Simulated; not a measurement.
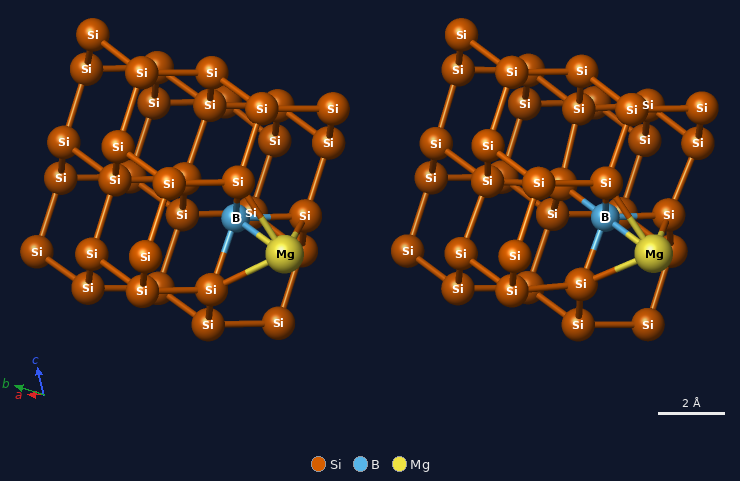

Two geometries of a defect cell of composition Si$_{127}$BMg (cell charge +2), drawn at one scale. One is the start of a relaxation, the other its converged end. The picture is a ball-and-stick view of the atoms within 5.8 Å of the atom that moves most (axes of the cell of the calculation (origin shifted)), seen from a free direction.

All numbers below come from DFT, PBEsol, PAW, plane waves. Settings: plane-wave cutoff 420 eV; k-point mesh 1 × 1 × 1; mesh shifted by (0.25, 0.25, 0.25); collinear spin; atoms relaxed in a fixed cell; force threshold 0.03 eV/Å; at most 80 steps.

**Which of the two is the end point?**

The right one is the relaxed one. After 4 geometry steps the energy has fallen by 2.436 eV per cell of the calculation. The largest force component goes from 2.2 to 0.026 eV/Å. A Si atom moves most: 0.31 Å along [−1 −1 −1]. By element the largest moves are Si 0.31 Å, Mg 0.10 Å, B 0.03 Å. The cell doesn't change. Some distances before and after: B–Si 2.399 → 2.078 Å, B–Si 2.382 → 2.171 Å, B–Si 2.342 → 2.170 Å, B–Si 2.307 → 2.170 Å. Among the angles between lasting bonds that change: Si–Si–Si 107.6° → 115.3°, Si–Si–Si 110.7° → 103.9°, Si–Si–Si 110.0° → 103.7°. The program noted that the starting moments weren't kept.

Limits of the set-up: the cell is charged, on a uniform background, and energies carry no finite-size correction.

The PBEsol relaxation behind this (129 atoms in its input) took 9.2 s of wall time on one NVIDIA GB200 GPU, with 8 threads of Arm Neoverse V2. Command: `dft run in.yaml --threads 8 --pin off --max-ram 118750MiB --runs-dir r --events-out ev --progress --plain --backend cuda --devices 0, --max-vram 170GiB`. The host was shared, so the time is rough. The program was a development build.
